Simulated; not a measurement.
# GaAs/InP: band offsets and transmission through a thin layer, part 4 of 5

Is the second crystal in GaAs/InP a barrier for electrons, for holes, or both? The lead is GaAs zinc blende(111) and the layer set into it InP zinc blende(111), on a common net of side 4.214 Å (+3.6 % and +0.0 % against typed lattice constants near PBE's). Layer spacings come from each crystal relaxed along the normal on that net, and the joins take bond lengths estimated from both crystals. The first steps treat the bulk crystals alone. r2SCAN has lattice constants of its own, so the true strain differs.

r2SCAN DFT, plane waves, PAW files (the session's first sound run).

So far, slowest decay in the lead, at its filling level (Å⁻¹): step 6 (transmission through the layer, stack GaAs 10 / InP 2 …) 0.0294.

### 8. Transmission through the layer, stack GaAs 10 / InP 6, barrier thickness 10.29 Å

Level of this step: r2SCAN DFT, plane waves, PAW files; ballistic transmission by layer matching, the first crystal as both leads.

System of this step: GaAs (10) / InP (6). The cell holds 16 atoms: 5 As, 5 Ga, 3 P and 3 In. Cell: a = 4.214 Å, b = 4.214 Å, c = 26.310 Å, α = 85.4°, β = 94.6°, γ = 120.0°. Regions: 0: GaAs, 10 atoms (5 As and 5 Ga); 1: InP, 6 atoms (3 P and 3 In). The structure's axis is c.

A thicker layer on the same net, with the same lead.

File input.yaml:

```yaml
crystal:
  lattice:
    - [4.214, 0.0, 0.0]
    - [-2.107, 3.6494310515, 0.0]
    - [-2.107, 1.2164770172, 26.1976783136]
  atoms:
    - { symbol: As, position: [0.0, 0.0, 0.0] }
    - { symbol: Ga, position: [0.3428385539, 0.6571614461, 0.0285156617] }
    - { symbol: As, position: [0.3741019747, 0.6258980253, 0.1223059241] }
    - { symbol: Ga, position: [0.7169405286, 0.2830594714, 0.1508215858] }
    - { symbol: As, position: [0.7482039494, 0.2517960506, 0.2446118482] }
    - { symbol: Ga, position: [0.0910425033, -0.0910425033, 0.2731275099] }
    - { symbol: As, position: [0.1223059241, -0.1223059241, 0.3669177723] }
    - { symbol: Ga, position: [0.465144478, 0.534855522, 0.395433434] }
    - { symbol: As, position: [0.4964078988, 0.5035921012, 0.4892236964] }
    - { symbol: Ga, position: [0.8392464527, 0.1607535473, 0.5177393581] }
    - { symbol: P, position: [0.8691345191, 0.1308654809, 0.6074035572] }
    - { symbol: In, position: [0.2130469083, -0.2130469083, 0.639140725] }
    - { symbol: P, position: [0.2456312279, -0.2456312279, 0.7368936837] }
    - { symbol: In, position: [0.5895436172, 0.4104563828, 0.7686308515] }
    - { symbol: P, position: [0.6221279367, 0.3778720633, 0.8663838102] }
    - { symbol: In, position: [0.966040326, 0.033959674, 0.898120978] }
kpoints:
  mp_grid: { grid: [8, 8, 1] }
scf:
  occupations: { method: fermi_dirac, width: 0.02585 }
  max_iter: 120
hamiltonian:
  xc: r2scan
output:
  eigenvalues: true
  dos: { projected: true, e_range: [-5, 7], de: 0.05 }
  transmission:
    leads: [[4, 6]]
    kpoints: [[0.0, 0.0], [-0.0469, 0.0234]]
    e_range: [-1.63, 2.17]
    de: 0.05
  write_potential: true
  write_density: true
  volumetric_format: npy
checkpoint:
  write: b6.run
  compress: false
  write_wavefunctions: false
```

On the command line:

```bash
$ dft run input.yaml --threads 4 --pin off --max-ram 10240MiB --backend cpu --events-out ev --progress --plain --runs-dir out
```

Numbers of over 12 decimals in the logs are rounded to 6 here.

Output:

```text
[...]
Crystal: 16 atoms, lattice volume = 402.886 Å³
Basis set: ecut = 500 eV, 10277 PW (Γ), exchange–correlation on 128×128×768 points (64 copies of the dense FFT grid, shifted against one another)
Bands: 117, of which v1, the nominal top of the filled ones, is band 97 counted from 1 (96 counted from 0)
Symmetry: 2 space group operations
k-points: 21 of 64 (time reversal used)
[...]
k-point 20: bands = [... 93 lower, 5.2918, 5.3616, 5.6530, 5.7931, 8.1152, 8.3311, 8.5219, 8.7025, ... 16 higher]
--- Transmission ---
  basis      : 163 plane waves across, 36 finite elements along
  points     : 2, as listed
[...]
channels       : 0.000000e0 a spin
[...]
slowest decay  : 0.0295 /Å at (0.0000, 0.0000)
  junction   : crystal 0 to crystal 0, 8.01 to 31.00 Å
    transmission   : 0.000000e0 a spin
[...]
[key lines of the parts left out:]
SCF converged after 10 iterations
Free energy (F): -62393.444361 eV
Fermi energy:    6.944783 eV
```

Run time: 79 s. Hardware: 4 threads of Arm Neoverse V2, shared host; peak memory 2.6 GiB.

One spin. Transmission, mean over the listed wavevectors against energy, zero at the Fermi level:

```
energy (eV)  transmission, mean over the listed wavevectors
     -1.580                                           0.865
     -1.380                                            1.63
     -1.230                                            2.56
     -1.180                                            2.38
     -0.980                                            2.22
     -0.880                                            2.44
     -0.780                                            2.33
     -0.580                                            1.81
     -0.380                                           0.899
     -0.180                                           0.264
      0.020                                               0
      0.220                                          0.0879
      0.420                                           0.274
      0.520                                           0.599
      0.620                                           0.564
      0.820                                           0.450
      1.020                                           0.271
      1.220                                         0.00662
      1.420                                               0
      1.620                                               0
      1.820                                               0
      2.020                                               0
```

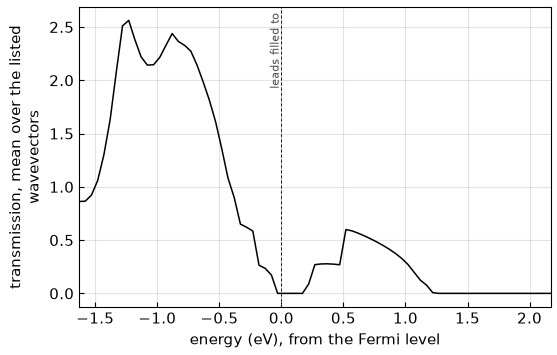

Transmission, mean over the listed wavevectors against energy.

At the listed wavevectors the lead's channels close after -0.08 eV and open again at +0.22 eV (grid energies). At +0.42 eV, 0.2 eV over the upper of these grid energies, the mean transmission is 0.27, and at -0.28 eV it is 0.62. In the worse lead the potential repeats within 40 meV, which the program flags as too much for a lead, so a field runs through the lead, as a polar stacking gives, or the lead is short.

### 9. Comparing the runs

Times are for 4 threads of Arm Neoverse V2, shared host. The runs compared:

```
no.  barrier thickness (Å)  potential step in the lower lead (meV)  time  memory (GiB)
  1                    3.5                                    15.6  28 s           1.6
  2                   6.89                                    30.2  60 s           2.2
  3                  10.29                                    40.5  79 s           2.6
```

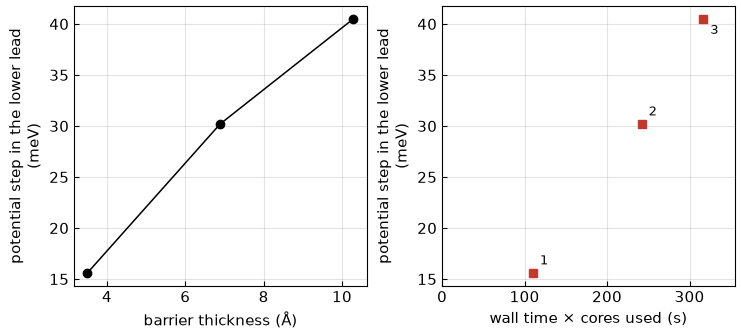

The series as plots; the last panel sets the first result against cost, with the runs numbered as in the table.

The runs together. Transmission, mean over the listed wavevectors against energy, zero at the Fermi level:

```
energy (eV)    3.5   6.89  10.29
    -1.4800   1.87   1.17   1.06
    -1.2300   2.24   2.27   2.56
    -1.0300   2.36   2.78   2.15
    -0.9800   2.39   2.74   2.22
    -0.8800   2.44   2.52   2.44
    -0.7300   2.13   1.98   2.27
    -0.4800   2.28   1.82   1.36
    -0.2300  0.937  0.789  0.585
     0.0200      0      0      0
     0.2700  0.473  0.376  0.270
     0.5200  0.995  0.800  0.599
     0.6700   1.02  0.738  0.539
     0.7700   1.01  0.676  0.482
     1.0200  0.835  0.391  0.271
     1.2700      0      0      0
     1.5200      0      0      0
     1.7700      0      0      0
     2.0200      0      0      0
```

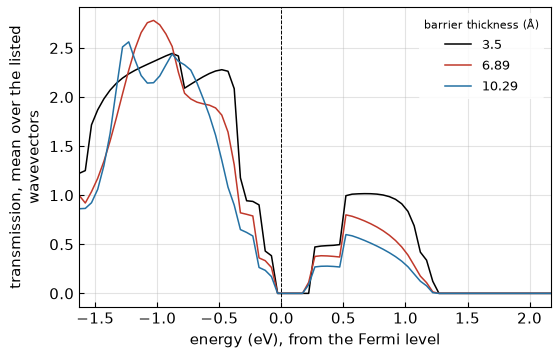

Transmission, mean over the listed wavevectors against energy.

### 10. Band offsets

This step: Band offsets by the line-up of averaged potentials, r2SCAN DFT, plane waves, PAW files.

The middles of both crystals in the thickest stack are taken as bulk-like. The averaged potential there ties each bulk run's band edges to one scale.

File align.yaml:

```yaml
offset:
  left: { bulk: { run: GaAs.run }, window: [4.503, 9.807], period: 3.2041 }
  right: { bulk: { run: InP.run }, window: [18.493, 21.921], period: 3.3923 }
  interface: { run: b6.run, axis: 3 }
```

On the command line:

```bash
$ dft align-bands align.yaml -- --threads 4 --pin off
```

Output:

```text
valence offset -0.334 eV, conduction offset +0.298 eV (right less left)
  left: levels by r2scan on the potential of r2scan; from 4.50 to 9.81 Å its average varies by 0.0615 eV and climbs by -0.0615; the bulk's density to 0.00 %
  right: levels by r2scan on the potential of r2scan; from 18.49 to 21.92 Å its average varies by 0.0760 eV and climbs by +0.0760; the bulk's density to 0.00 %
  line-up -2.3027 eV
  of the cell's run: the potential's macroscopic average varies by 0.0615 eV from 4.503 to 9.807 Å, more than 0.03 eV: the crystal is too thin there to have an interior, or the window reaches out of it, or the period is not the layers'; the potential's macroscopic average varies by 0.0760 eV from 18.493 to 21.921 Å, more than 0.03 eV: the crystal is too thin there to have an interior, or the window reaches out of it, or the period is not the layers'
```

The job ended after 0.07 s (4 threads).

This step gave:

* valence-band offset: -0.3339 eV
* conduction-band offset: 0.2983 eV
* line-up of the mean potentials: -2.303 eV
* climb of the potential across the left window: -0.06146 eV
* climb of the potential across the right window: 0.07603 eV

The valence offset is -0.33 eV. The program warns that the averaged potential varies by up to 0.076 eV inside a window, over its limit of 0.03 eV, so these middles are not quite bulk-like. The climbs have opposite signs, a built-in field, so the offset depends on where the windows lie. By hand: the valence edge lies +1.246 eV from the mean potential in the first crystal and +3.215 eV in the second, and the means differ by -2.303 eV across the join, so the offset is (+3.215) − (+1.246) + (-2.303) = -0.334 eV.

### 11. The alignment as a diagram

This step: Band alignment, r2SCAN DFT, plane waves, PAW files.

No new run: the edges on one scale.

Band alignment, in eV, zero at the valence edge of the left side:

```
               conduction bottom  valence top
GaAs (r2SCAN)               0.26         0.00
 InP (r2SCAN)               0.56        -0.33
```

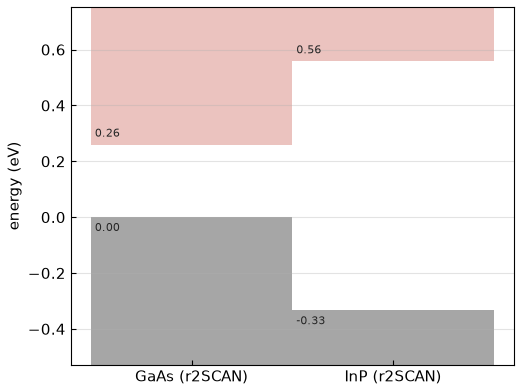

Band alignment. Shaded: valence and conduction bands.

### 12. Relaxation

This step: r2SCAN DFT, plane waves, PAW files.

The stack is relaxed at a fixed cell, since the spacings at the joins were only estimated. The total length stays as laid. The atoms in the middle of the lead are held.

input.yaml: that of step 8 with these lines changed.

```diff
@@ -25,3 +25,3 @@
 scf:
-  occupations: { method: fermi_dirac, width: 0.02585 }
+  occupations: { method: fixed }
   max_iter: 120
@@ -29,16 +29,7 @@
   xc: r2scan
+relax:
+  f_tol: 0.03
+  max_steps: 40
+  constraints: [{ sites: [2, 3, 4, 5, 6, 7] }]
 output:
-  eigenvalues: true
-  dos: { projected: true, e_range: [-5, 7], de: 0.05 }
-  transmission:
-    leads: [[4, 6]]
-    kpoints: [[0.0, 0.0], [-0.0469, 0.0234]]
-    e_range: [-1.63, 2.17]
-    de: 0.05
-  write_potential: true
-  write_density: true
-  volumetric_format: npy
-checkpoint:
-  write: b6.run
-  compress: false
-  write_wavefunctions: false
+  forces: true
```

On the command line:

```bash
$ dft run input.yaml --threads 4 --pin off --max-ram 10240MiB --backend cpu --events-out ev --progress --plain --runs-dir out
```

Output:

```text
[...]
Crystal: 16 atoms, lattice volume = 402.886 Å³
Basis set: ecut = 500 eV, 10277 PW (Γ), exchange–correlation on 128×128×768 points (64 copies of the dense FFT grid, shifted against one another)
Bands: 117, of which v1, the nominal top of the filled ones, is band 97 counted from 1 (96 counted from 0)
Symmetry: 2 space group operations
k-points: 21 of 64 (time reversal used)
[...]
SCF iter   1: F=—  HF=-62393.404573 eV  |F-HF|=—  |Δ(HF+E_count)|=         —  Δρ=7.38e-3  dr2=1.25e-1  dr2_τ=4.55e-2  ethr=1.77e-3  ⟨swp⟩=5.2  Hψ=7838  notcnv=0  defer=318
[...]
SCF iter   6: F=-62393.444357 eV  HF=-62393.444348 eV  |F-HF|=9.05e-6  |Δ(HF+E_count)|=   2.31e-5  Δρ=6.03e-5  dr2=2.14e-5  dr2_τ=3.83e-7  ethr=1.16e-8  ⟨swp⟩=3.1  Hψ=10344  notcnv=0
SCF 1 converged in 6 iterations: F = -62393.444357 eV  dr2 = 2.14e-5
[...]
relax step   1: F+E_penalty+E_count = -62393.44435657 eV  Δ(F+E_penalty+E_count) = +0.000e0 eV  max|allowed force component| = 1.526e-1 eV/Å  Δτ_max = 0.0000 Å  (6 SCF iters, dr2 threshold 2.25e-5 eV, accepted)
[...]
SCF iter   7: F=-62393.444989 eV  HF=-62393.444989 eV  |F-HF|=1.24e-8  |Δ(HF+E_count)|=   6.01e-7  Δρ=5.08e-6  dr2=1.60e-7  dr2_τ=2.35e-9  ethr=7.51e-10  ⟨swp⟩=4.0  Hψ=7123  notcnv=0
SCF 2 converged in 7 iterations: F = -62393.444989 eV  dr2 = 1.60e-7
relax step   2: F+E_penalty+E_count = -62393.44498859 eV  Δ(F+E_penalty+E_count) = -6.320e-4 eV  max|allowed force component| = 1.626e-1 eV/Å  Δτ_max = 0.0420 Å  (7 SCF iters, dr2 threshold 1.46e-6 eV, accepted)
SCF iter   1: F=—  HF=-62393.431139 eV  |F-HF|=—  |Δ(HF+E_count)|=         —  Δρ=8.38e-4  dr2=3.12e-3  dr2_τ=1.62e-2  ethr=1.55e-5  ⟨swp⟩=4.4  Hψ=4337  notcnv=0  defer=378
[...]
SCF iter   6: F=-62393.446913 eV  HF=-62393.446913 eV  |F-HF|=1.35e-8  |Δ(HF+E_count)|=   4.59e-7  Δρ=6.80e-6  dr2=2.64e-7  dr2_τ=7.04e-9  ethr=8.51e-10  ⟨swp⟩=4.8  Hψ=8388  notcnv=0
SCF 3 converged in 6 iterations: F = -62393.446913 eV  dr2 = 2.64e-7
relax step   3: F+E_penalty+E_count = -62393.44691323 eV  Δ(F+E_penalty+E_count) = -1.925e-3 eV  max|allowed force component| = 1.198e-2 eV/Å  Δτ_max = 0.0201 Å  (6 SCF iters, dr2 threshold 1.65e-6 eV, accepted)
[...]
SCF iter   2: F=-62393.446913 eV  HF=-62393.446913 eV  |F-HF|=6.72e-8  |Δ(HF+E_count)|=   8.21e-8  Δρ=3.97e-6  dr2=6.85e-8  dr2_τ=1.50e-9  ethr=5.15e-11  ⟨swp⟩=3.0  Hψ=9504  notcnv=0
SCF 4 converged in 2 iterations: F = -62393.446913 eV  dr2 = 6.85e-8
relax step   4: F+E_penalty+E_count = -62393.44691337 eV  Δ(F+E_penalty+E_count) = -1.355e-7 eV  max|allowed force component| = 1.199e-2 eV/Å  Δτ_max = 0.0000 Å  (2 SCF iters, accepted)
[...]
SCF iter   2: F=-62393.446913 eV  HF=-62393.446913 eV  |F-HF|=3.26e-8  |Δ(HF+E_count)|=   5.04e-8  Δρ=2.58e-6  dr2=2.82e-8  dr2_τ=4.86e-10  ethr=3.53e-11  ⟨swp⟩=4.0  Hψ=6966  notcnv=0
SCF 5 converged in 2 iterations: F = -62393.446913 eV  dr2 = 2.82e-8
SCF converged after 2 iterations
Free energy (F): -62393.446913 eV
[...]
Internal energy: -62393.446913 eV  (E = F + TS)
E sigma→0 (E₀):  -62393.446913 eV
Fermi energy:    6.739580 eV
[...]
--- Forces (eV/Å), atoms counted from 1 ---
  atom   1  As    -0.00002161     0.00001248     0.01077214
  atom   2  Ga     0.00001653    -0.00000955    -0.00089667
  atom   3  As    -0.00006223     0.00003593    -0.00364977
  atom   4  Ga     0.00011181    -0.00006455    -0.01652726
  atom   5  As    -0.00005976     0.00003450     0.01527956
  atom   6  Ga     0.00001181    -0.00000682    -0.01227008
  atom   7  As     0.00005376    -0.00003104     0.01021729
  atom   8  Ga    -0.00004524     0.00002612     0.00470573
  atom   9  As    -0.00000600     0.00000347     0.00339241
  atom  10  Ga    -0.00000741     0.00000428    -0.01198882
  atom  11  P      0.00001071    -0.00000619     0.01092334
  atom  12  In    -0.00000184     0.00000106    -0.00469402
  atom  13  P      0.00000008    -0.00000005     0.00026248
  atom  14  In    -0.00000808     0.00000467    -0.00057039
  atom  15  P      0.00000145    -0.00000084     0.00563588
  atom  16  In     0.00000534    -0.00000308    -0.01041000
  max |Σ_I F_I| component: 1.82e-4 eV/Å
--- Relaxed structure (4 steps of the walk, 4 accepted, 0 SCFs on fresh bases) ---
  F+E_penalty+E_count = -62393.44691337 eV   max|allowed force component| = 1.199e-2 eV/Å
  atoms:
    - { symbol: As, position: [-1.230935889058984e-5, 1.2309358890589851e-5, -5.1279778170322344e-5] }
    - { symbol: Ga, position: [0.342814, 0.657186, 0.028427] }
    - { symbol: As, position: [0.3741019747, 0.625898, 0.122306] }
    - { symbol: Ga, position: [0.7169405286, 0.2830594714, 0.150822] }
    - { symbol: As, position: [0.7482039494, 0.2517960506, 0.244612] }
    - { symbol: Ga, position: [0.091043, -0.091043, 0.2731275099] }
    - { symbol: As, position: [0.1223059241, -0.122306, 0.366918] }
    - { symbol: Ga, position: [0.465144, 0.534855522, 0.395433] }
    - { symbol: As, position: [0.496407, 0.503593, 0.489256] }
    - { symbol: Ga, position: [0.839296, 0.160704, 0.517921] }
    - { symbol: P, position: [0.869313, 0.130687, 0.607971] }
    - { symbol: In, position: [0.213289, -0.213289, 0.639900] }
    - { symbol: P, position: [0.245768, -0.245768, 0.737376] }
    - { symbol: In, position: [0.589772, 0.410228, 0.769383] }
    - { symbol: P, position: [0.622281, 0.377719, 0.866875] }
    - { symbol: In, position: [0.966310, 0.033690, 0.898954] }
```

The job ended after 2.2 min (4 threads; peak memory 2.5 GiB; 8.7 min of CPU time).

Step by step:

```
step  energy less that of the first step (eV)  largest force component (eV/Å)
   1                                   0.0000                          0.1526
   2                                  -0.0006                          0.1626
   3                                  -0.0026                          0.0120
   4                                  -0.0026                          0.0120
```

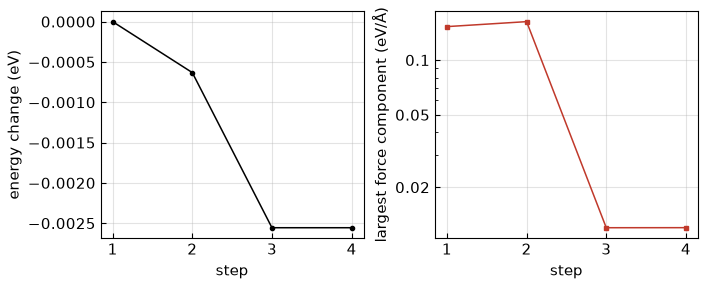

Energy and largest force along the relaxation.

The atoms that moved most (Å):

```
atom     dx     dy     dz  length
In16  0.000  0.000  0.022   0.022
In12  0.000  0.000  0.020   0.020
In14  0.000  0.000  0.020   0.020
 P11  0.000  0.000  0.015   0.015
 P15  0.000  0.000  0.013   0.013
 P13  0.000  0.000  0.013   0.013
```

Numbers from this step:

* free energy: -62393.4469 eV
* Fermi energy: 6.740 eV

The largest force component on a free atom ends at 0.012 eV/Å.

(Part 4 of 5 ends here.)

[Logs are printed without paths, hosts, clocks, repeated set-up lines and the standing remarks that a program may print on its own settings, such as how far it seeks lower states.]

[Hosts, paths, dates, database ids (printed as entryN), source tags and the programs' standing remarks are cut or masked in the printed files.]
